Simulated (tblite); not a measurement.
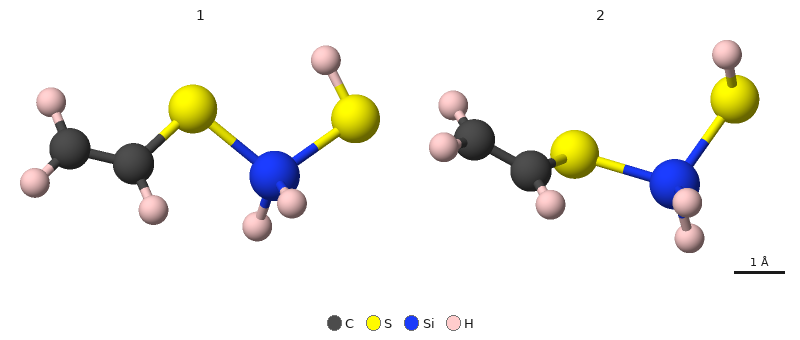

Two geometries of C2H6S2Si, drawn at one scale. One is the start of a relaxation, the other its converged end. Style: ball-and-stick. Shown at a tilt.

All numbers below come from tblite, GFN2-xTB geometry optimisation, gas phase. 

**Which geometry has the lower energy?**

Structure 1 is the relaxed one. The energy falls by 8.45 kcal/mol in 120 geometry steps. An S atom moves most after the best rigid fit: 1.32 Å. By element the largest moves are S 1.32 Å, H 1.01 Å, Si 0.36 Å, C 0.22 Å. Near-neighbour distances that change, for instance: H–S 1.418 → 1.324 Å, C–S 1.802 → 1.761 Å, C–H 1.117 → 1.076 Å, H–Si 1.478 → 1.454 Å. Bond angles that change, for instance: Si–S–H 105.8° → 97.2°, S–C–H 122.0° → 114.5°, C–S–Si 106.4° → 99.8°. Among other motions, groups turn about S–Si by about 70°, S–Si by about 55°, C–S by about 35°. Cost: 1.2 s on 1 thread of Arm Neoverse N1, on a shared host.
